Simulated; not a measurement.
The compound is IrSe2 (1T sheet).

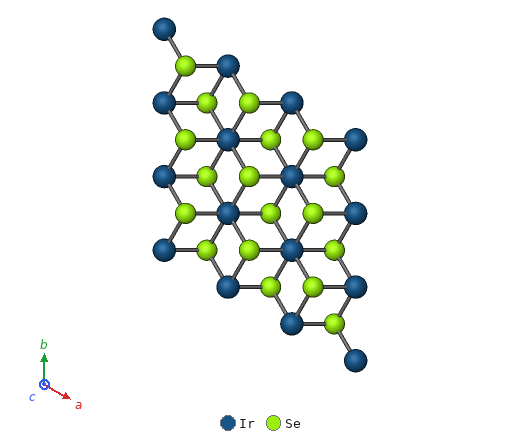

The structure (iridium blue, selenium green). 3×3×1 cells are drawn. Some periodic images of atoms are drawn too.

The cell holds 3 atoms: 1 Ir and 2 Se. Cell: a = 3.696 Å, b = 3.696 Å, c = 29.947 Å, α = 90.0°, β = 90.0°, γ = 120.0°. Vacuum lies along c.

```xyz
3
Lattice="2.6133 -2.6133 0.0000 -2.6133 0.0000 -2.6133 17.2899 17.2899 -17.2899" Properties=species:S:1:pos:R:3
Ir    5.5060    5.5060   -5.5060
Se    5.3930    5.3930   -8.0064
Se    5.6190    3.0057   -5.6190
```

The structure was relaxed with PBE. The structure was generated from a model, not taken from a measurement. The runs that relaxed it are not among those shown. The program's search for lower electronic states was switched off, so nothing shows that the state found is the lowest. Spin-orbit coupling is left out unless a run names it. PAW set soft_2, made with PBE.

A constrained-RPA run (non-magnetic PBE; Ir d + anion p, bands v9 to c2, 6×6×1 mesh, medium accuracy) builds 11 functions on bands 9.7 eV wide, with 17.0 electrons in the window. The bare on-site interaction is 14.7 eV and the bare J 0.57 eV.

What U and J survive the screening?

On the Ir d shell, U = 6.32 eV (43 % of the bare value), U′ = 5.44 eV, J = 0.42 eV.

The parent state is non-magnetic and the interaction static (zero frequency); U depends on the window and the orbitals, so it belongs to this model alone. Spin-orbit coupling, which is strong for atoms this heavy, is left out. A window that holds the anion p bands defines a model with explicit ligands; its U belongs to that model and is not the U of DFT+U.

Cost of the run (SCF and constrained RPA, PBE, IrSe2, 3 atoms, k-mesh 6×6×1, cutoff 420 eV, screening k-mesh 6×6×1): 7.9 min of wall time on 8 threads of Arm Neoverse V2, shared host.

[Paths, hosts, dates, memory and timing lines, banners, echoed tables and standing remarks are left out of the program output.]

[Logs are printed without paths, hosts, clocks, repeated set-up lines and the standing remarks that a program may print on its own settings, such as how far it seeks lower states.]

[Runs of the session that timed out or met a known fault of the program may be left out.]

[Hosts, paths, dates, database ids (printed as entryN), source tags and the programs' standing remarks are cut or masked in the printed files.]
